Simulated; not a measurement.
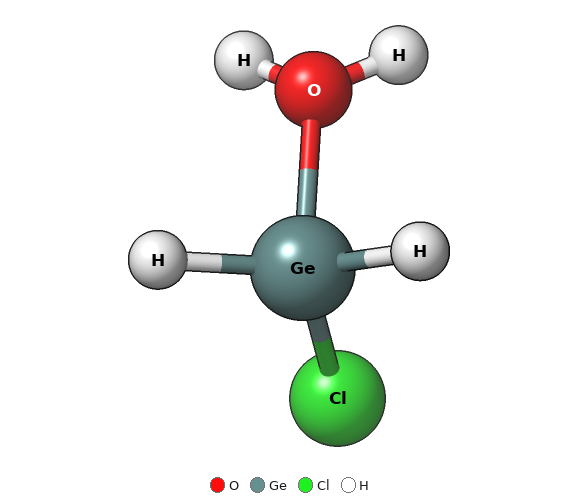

Charge +1, singlet. The computed structure is the end point of a PBE0-D4/def2-TZVP optimisation. No frequency run is at hand to confirm it as a minimum. Level of theory: RKS PBE0-D4/def2-TZVPP.

Question: What is the LUMO energy (Kohn–Sham orbital)?

Answer: −6.49 eV.

Question: Estimate the HOMO energy (Kohn–Sham orbital).

Answer: −14.18 eV.

Question: Estimate the dispersion correction.

Answer: −8.4 kJ/mol.

Time and hardware: the PBE0-D4/def2-TZVPP run behind this (7 atoms in its input) took 2.7 s of wall time on 2 threads of Arm Neoverse V1. The host was shared, so the time is rough. The program was a development build.
